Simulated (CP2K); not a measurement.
# C2H5BClNSi (SMILES [SiH3]B1N/C1=C/Cl): MNDO

What is the energy difference between two shapes of C2H5BClNSi at MNDO? 

Program for the calculation: CP2K 2026.2.

4 further runs of the same task are left out: 1 that didn't finish, 3 set aside as unsound or not needed.

## (1) The system as given

The species is C2H5BClNSi (11 atoms), meant as a singlet with charge 0. SMILES: `[SiH3]B1N/C1=C/Cl`. Geometry: a rough force-field guess.

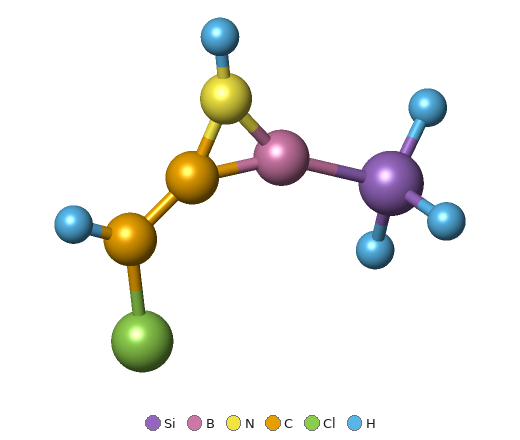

Viewed from a chosen angle; silicon purple, boron pink, nitrogen yellow, carbon amber, chlorine green, hydrogen blue.

## (2) A single-point energy at MNDO

Contents of mol.inp:

```
&GLOBAL
 PROJECT mol
 RUN_TYPE ENERGY
 PRINT_LEVEL MEDIUM
&END GLOBAL

&FORCE_EVAL
 METHOD QUICKSTEP
 &DFT
  CHARGE 0
  MULTIPLICITY 1
  &QS
   METHOD MNDO
   EPS_DEFAULT 1.0E-10
   &SE
    &COULOMB
     CUTOFF [angstrom] 50
     RC_RANGE [angstrom] 0
    &END COULOMB
    &EXCHANGE
     CUTOFF [angstrom] 50
     RC_RANGE [angstrom] 0
    &END EXCHANGE
   &END SE
  &END QS
  &POISSON
   PERIODIC NONE
   POISSON_SOLVER ANALYTIC
  &END POISSON
  &SCF
   SCF_GUESS ATOMIC
   EPS_SCF 1.0E-07
   MAX_SCF 100
   ADDED_MOS 4
   &DIAGONALIZATION
    ALGORITHM STANDARD
   &END DIAGONALIZATION
   &MIXING
    METHOD DIRECT_P_MIXING
    ALPHA 0.4
   &END MIXING
  &END SCF
  &PRINT
   &MOMENTS
    PERIODIC F
    REFERENCE COM
    MAX_MOMENT 1
   &END MOMENTS
   &MO ON
    ENERGIES T
    OCCUPATION_NUMBERS T
    NDIGITS 6
    &EACH
     QS_SCF 0
    &END EACH
    ADD_LAST NUMERIC
   &END MO
   &HIRSHFELD OFF
   &END HIRSHFELD
  &END PRINT
 &END DFT
 &SUBSYS
  &CELL
   ABC [angstrom] 14.8 15.5 14.2
   PERIODIC NONE
  &END CELL
  &COORD
   SCALED T
   Si   0.47390878   0.38499032   0.55510563
   B    0.51848986   0.48860323   0.49108451
   N    0.59240203   0.55041613   0.47123239
   C    0.51033446   0.56939032   0.43211972
   C    0.45190203   0.61876452   0.38078169
   Cl   0.33784797   0.59317742   0.36607042
   H    0.54380743   0.32253226   0.56335915
   H    0.44084122   0.41350000   0.64795775
   H    0.39543581   0.35385484   0.50187324
   H    0.66215203   0.56808710   0.48348592
   H    0.47773311   0.67746774   0.35204225
  &END COORD
 &END SUBSYS
&END FORCE_EVAL
```

Launch:

```console
OMP_NUM_THREADS=1 cp2k.psmp -i mol.inp > mol.out 2>&1
```

The log of the run:

```text
CP2K| version string:                                       CP2K version 2026.2
[...]
 GLOBAL| Method name                                                        CP2K
[...]
 GLOBAL| Run type                                                         ENERGY
[...]
                             - Atoms:                                         11
[...]
                             - Spherical basis functions:                     29
[...]
 Number of electrons:                                                         32
[...]
     1 P_Mix/Diag. 0.40E+00    0.0     0.75142641       -30.6070182613 -3.06E+01
[...]
    20 DIIS/Diag.  0.76E-07    0.0     0.00000006       -38.3668778875 -1.07E-13
  *** SCF run converged in    20 steps ***
  Core-core repulsion energy [eV]:                           2212.02395029232093
  Core Hamiltonian energy [eV]:                             -1635.26181272149915
  Two-electron integral energy [eV]:                        -3241.55595829167260
  Electronic energy [eV]:                                   -3256.03979186733568
  Total energy [eV]:                                        -1044.01584157501452
  Atomic reference energy [eV]:                              1046.23160831131759
  Heat of formation [kcal/mol]:                                51.09679885524160
[...]
 SE_DIPOLE| Moment [Debye]         -3.08258663       1.73895637      -1.87488549
 SE_DIPOLE| Derivative [a.u.]       0.00000000       0.00000000       0.00000000
 ENERGY| Total FORCE_EVAL ( QS ) energy [hartree]            -38.366877887523160
[...]
```

Wall time 0.29 s (1 thread of Arm Neoverse V1, shared host).

## (3) The distorted shape, same level

Contents of gas.inp:

```
&GLOBAL
 PROJECT_NAME gas
 RUN_TYPE ENERGY
 PRINT_LEVEL MEDIUM
&END GLOBAL
&FORCE_EVAL
 METHOD QUICKSTEP
 &DFT
  ! Quickstep
  &QS
   METHOD MNDO
   EPS_DEFAULT 1.0E-10
   &SE
    &COULOMB
     CUTOFF [angstrom] 50
     RC_RANGE [angstrom] 0
    &END COULOMB
    &EXCHANGE
     CUTOFF [angstrom] 50
     RC_RANGE [angstrom] 0
    &END EXCHANGE
   &END SE
  &END QS
  ! cluster boundary conditions
  &POISSON
   PERIODIC NONE
   POISSON_SOLVER ANALYTIC
  &END POISSON
  &SCF
   SCF_GUESS ATOMIC
   EPS_SCF 1.0E-07
   MAX_SCF 100
   ADDED_MOS 4
   &DIAGONALIZATION
    ALGORITHM STANDARD
   &END DIAGONALIZATION
   &MIXING
    METHOD DIRECT_P_MIXING
    ALPHA 0.4
   &END MIXING
  &END SCF
  &PRINT
   &MOMENTS
    PERIODIC F
    REFERENCE COM
    MAX_MOMENT 1
   &END MOMENTS
   &MO ON
    ENERGIES T
    OCCUPATION_NUMBERS T
    NDIGITS 6
    &EACH
     QS_SCF 0
    &END EACH
    ADD_LAST NUMERIC
   &END MO
   &HIRSHFELD OFF
   &END HIRSHFELD
  &END PRINT
 &END DFT
 &SUBSYS
  ! box in angstrom
  &CELL
   ABC 14.8 15.7 14.5
   PERIODIC NONE
  &END CELL
  &COORD
   SCALED T
   Si   0.47773993   0.39090105   0.55348607
   B    0.52554216   0.48561736   0.48645566
   N    0.60508716   0.55000646   0.45894055
   C    0.51661946   0.57842519   0.42863572
   C    0.45571243   0.61765016   0.36599828
   Cl   0.33794507   0.59119430   0.35752400
   H    0.54662176   0.31915379   0.55427572
   H    0.44149811   0.41129806   0.65505062
   H    0.39656831   0.36681806   0.49618614
   H    0.66205493   0.57143022   0.46511559
   H    0.48384264   0.68084621   0.34494938
  &END COORD
 &END SUBSYS
&END FORCE_EVAL
```

Launch:

```console
OMP_NUM_THREADS=1 cp2k.psmp -i gas.inp -o gas.out
```

The log of the run:

```text
CP2K| version string:                                       CP2K version 2026.2
[...]
 GLOBAL| Method name                                                        CP2K
[...]
 GLOBAL| Run type                                                         ENERGY
[...]
                             - Atoms:                                         11
[...]
                             - Spherical basis functions:                     29
[...]
 Number of electrons:                                                         32
[...]
     1 P_Mix/Diag. 0.40E+00    0.0     0.80275590       -30.8194012422 -3.08E+01
[...]
    24 DIIS/Diag.  0.78E-07    0.0     0.00000009       -38.2850215464 -2.56E-13
  *** SCF run converged in    24 steps ***
  Core-core repulsion energy [eV]:                           2152.22145172842875
  Core Hamiltonian energy [eV]:                             -1632.02329694258606
  Two-electron integral energy [eV]:                        -3123.97314408313650
  Electronic energy [eV]:                                   -3194.00986898415431
  Total energy [eV]:                                        -1041.78841725572556
  Atomic reference energy [eV]:                              1046.23160831131759
  Heat of formation [kcal/mol]:                               102.46242798182739
[...]
 SE_DIPOLE| Moment [Debye]         -2.33766360       1.46048732      -2.47566614
 SE_DIPOLE| Derivative [a.u.]       0.00000000       0.00000000       0.00000000
 ENERGY| Total FORCE_EVAL ( QS ) energy [hartree]            -38.285021546403918
[...]
```

Run time: 0.3 s. Hardware: 1 thread of Arm Neoverse V1, shared host.

## (4) Outcome

At MNDO:

| quantity | value |
| --- | --- |
| first shape: total energy | -38.36688 Eh |
| first shape: dipole moment | 4.01 D |
| first shape: HOMO energy | -8.40 eV |
| first shape: LUMO energy | 0.64 eV |
| first shape: HOMO–LUMO gap | 9.04 eV |
| first shape: heat of formation | 51.1 kcal/mol |
| distorted shape: total energy | -38.28502 Eh |
| distorted shape: dipole moment | 3.70 D |
| distorted shape: HOMO energy | -8.45 eV |
| distorted shape: LUMO energy | -0.03 eV |
| distorted shape: HOMO–LUMO gap | 8.42 eV |
| distorted shape: heat of formation | 102.5 kcal/mol |
| energy change with the atoms displaced | 2.227 eV |

With the atoms displaced the energy rises by 2.23 eV (215 kJ/mol). The first shape isn't relaxed at this level, so the change isn't measured from a minimum.
